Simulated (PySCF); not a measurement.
## Electronic structure of C3H10N2SSi (SMILES [H]/N=C\CN(C)[SiH2]S) in real space

Input

```
{"job": {"kind": "nmr", "xc": "PBE0", "basis": "pcSseg-1"}, "charge": 0, "multiplicity": 1}
C     -0.407074    -1.521260     0.763501
N     -0.457660    -0.295389     0.003267
C      0.830407     0.075764    -0.539521
C      1.780071     0.508133     0.546307
N      3.011661     0.301529     0.629243
Si    -1.965452     0.308519    -0.541952
S     -1.628098     2.259737    -1.375634
H      0.360309    -1.452668     1.537759
H     -1.369413    -1.699088     1.235053
H     -0.172423    -2.378023     0.121918
H      1.269237    -0.752468    -1.116297
H      0.695690     0.926126    -1.216802
H      1.323188     1.080232     1.350181
H      3.410737    -0.239574    -0.138628
H     -2.611923    -0.401978    -1.642831
H     -2.827469     0.445242     0.626370
H     -1.248788     2.847195    -0.251844
```

Run with:

```sh
OMP_NUM_THREADS=1 python probes_run.py task.json out
```

Geometry: GFN2-xTB.

All numbers below come from PBE0/pcSseg-1, SCF density, gas phase, non-relativistic (PySCF).

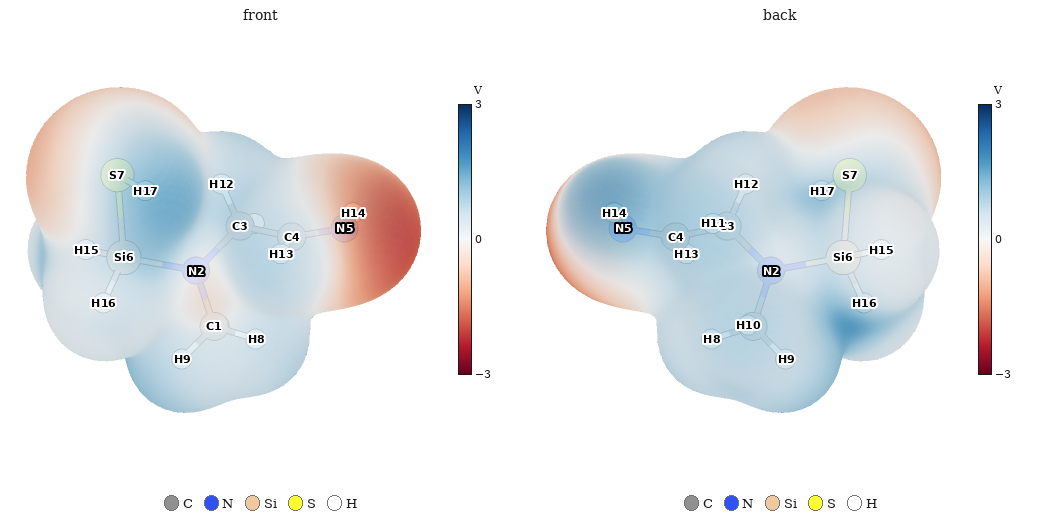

Figure 1. The electrostatic potential painted on the density surface at 0.002 e/bohr³, seen from the front and from behind; the colour scale runs from red (negative) to blue (positive).

Question: Describe the electrostatic potential map.

Answer: The most negative region (about −2.0 V) lies over N5, the most positive (about +1.6 V) over Si6. N5 is a likely acceptor of a hydrogen bond.

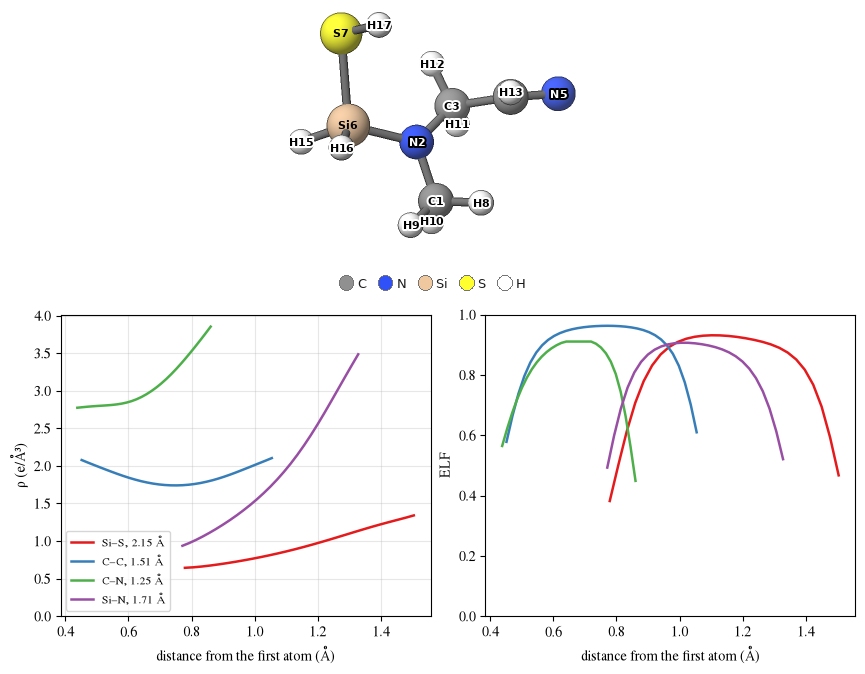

Figure 2. Total electron density and electron localisation function along straight lines between neighbouring atoms. The curves leave out the atomic cores. The structure is drawn too.

Question: Compare the contacts.

Answer: Si–S (2.15 Å): ρ is about 0.84 e/Å³ halfway; the ELF peaks at about 0.95 between the atoms (a shared electron pair).
C–C (1.51 Å): the density is about 1.7 e/Å³ at the midpoint; the ELF peaks at about 0.95 between the atoms: a shared electron pair.
C–N (1.25 Å): ρ at the midpoint is about 2.9 e/Å³; the ELF peaks at about 0.90 between the atoms; a short, multiple covalent bond.
Si–N (1.71 Å): ρ at the midpoint is about 1.1 e/Å³; the ELF peaks at about 0.90 between the atoms: a polar covalent bond.

Run time: the PBE0/pcSseg-1 NMR shielding run behind this (17 atoms in its input) took 95 s on one thread of Intel Xeon at 2.5 GHz, with a peak memory of 0.83 GiB. The host was shared, so the time is rough.
